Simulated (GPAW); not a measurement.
# Where the electrons go in BaLiF₃

BaLiF₃ (space group Pm3̄m, No. 221), with a = 4.030 Å. The map shows the electron density less that of free, spherical, neutral atoms set at the same places, in a plane through a F atom and its nearest Li neighbour. It comes from a PBE density from GPAW (a 550 eV cutoff and 5 × 5 × 5 k-points). The cell and the atoms were relaxed with PBE first. Red marks more electrons than in the free atoms, blue fewer; grey discs hide the 0.65 Å about each nucleus in or near the plane.

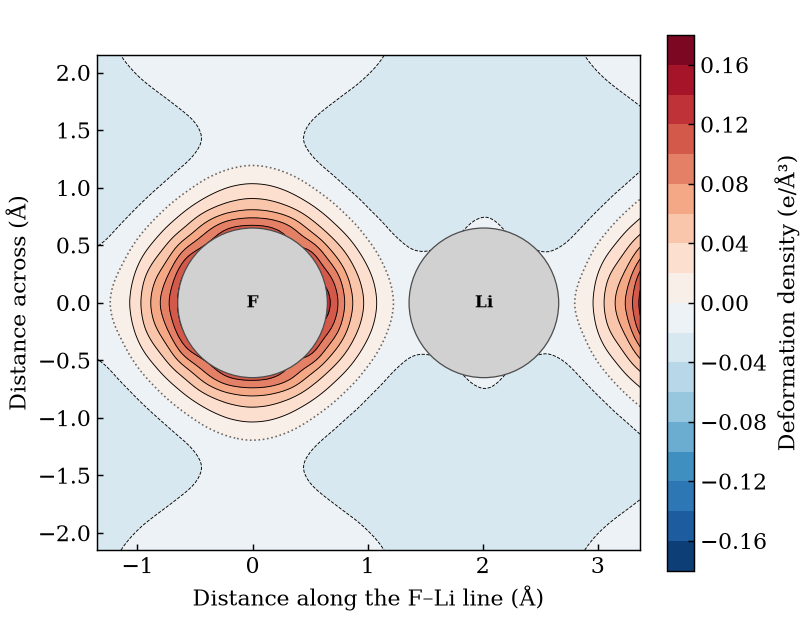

F and Li are 2.02 Å apart. Halfway between them the deformation density is 0.034 e/Å³. Hardly any density gathers halfway, as is usual where the bonding is mostly ionic. Counted over the region closer to an atom than to any other, the charges are F −0.13 e, Li +0.15 e and Ba +0.25 e (positive where electrons were lost). In the whole cell, more than half an ångström from the nuclei, the deformation density runs from −0.042 to 0.162 e/Å³. The structure is taken as given: this run doesn't tell whether it is the form that the compound takes at room conditions.

Values given without a source come from calculations.

The run (GPAW, SCF and density, PBE, BaLiF3, 5 atoms, k-mesh 5×5×5, cutoff 550 eV) took 6.1 s on 4 MPI ranks of Intel Xeon Platinum 8559C (Emerald Rapids), shared host.
